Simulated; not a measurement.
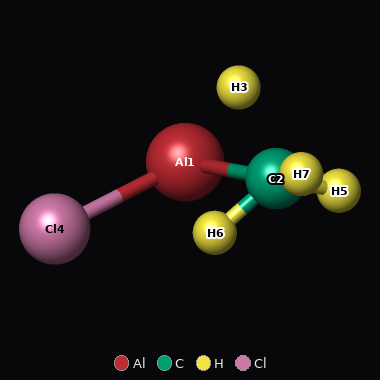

The system is the reacting system CH4AlCl (fragments CH₄AlCl where the first distance is long, AlCl + CH₄ where the second is long); the picture shows the reference structure. First axis: distance C2–H3 (bond that forms). Second axis: distance Al1–H3 (bond that breaks). Relaxed at each point: all other coordinates. The grid has 13 × 13 points. Points are written as (first, second). Energies: kJ/mol, counted from the lowest grid point. Energies and slopes of some neighbouring points disagree (a jump in structure or state, or too coarse a mesh). The reference is spin-restricted, so regions where a bond is pulled apart into radicals lie too high. Computed with an electronic-structure code, RKS SPW92 (LDA)/def2-SVP.

Its coordinates:

```xyz
7

Al    0.1332   -1.6314   -0.0104
C     0.1315    0.6379   -0.3893
H    -0.9227   -0.1427   -0.8386
Cl   -0.4282   -1.3821    2.0931
H     0.9632    0.4191   -1.0874
H     0.3015    0.3921    0.6842
H    -0.1785    1.7072   -0.4515
```

Range: distance C2–H3 (bond that forms) from 0.963 to 2.163 Å; distance Al1–H3 (bond that breaks) from 1.368 to 3.168 Å.

Q: What will the energy surface look like?

A: The lowest grid point is at (1.091 Å, 3.168 Å). It lies on the edge of the grid, but the force there points inwards, so the minimum lies inside the range. The energy also falls towards the edge at (2.163 Å, 1.368 Å) (73 kJ/mol above the lowest), where a further well may lie outside the range. The highest grid point, (2.163 Å, 3.168 Å), lies 354 kJ/mol above the lowest.

```csv
"second ↓, first →",0.963,1.017,1.091,1.175,1.267,1.365,1.468,1.575,1.686,1.801,1.918,2.039,2.163
3.168,44,15,0,7,29,63,105,149,195,239,280,319,354
2.982,44,17,1,6,28,62,103,147,192,236,276,314,349
2.801,46,17,1,6,27,61,101,144,188,231,271,308,342
2.624,47,18,2,6,26,59,99,141,184,226,265,300,333
2.452,49,19,3,6,26,58,96,137,179,219,256,291,322
2.286,53,23,5,7,26,57,94,133,173,211,247,279,309
2.125,58,28,10,11,29,57,92,130,167,203,236,267,294
1.971,68,37,19,18,34,61,93,128,163,196,227,255,280
1.824,85,53,33,32,45,69,99,131,163,193,221,247,270
1.686,110,77,56,53,65,86,113,142,171,198,223,246,267
1.560,145,113,90,87,96,115,139,164,190,214,236,257,275
1.449,193,160,137,131,140,156,177,200,223,244,264,282,299
1.368,242,209,185,178,185,201,221,241,261,281,299,103,73
```

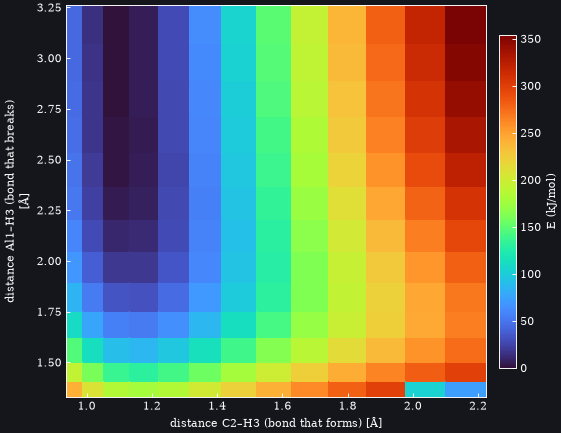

The picture shows one coloured cell a grid point.

Time for the 169 points that were run: 14 min on 1 thread of Arm Neoverse V1, on a shared host.
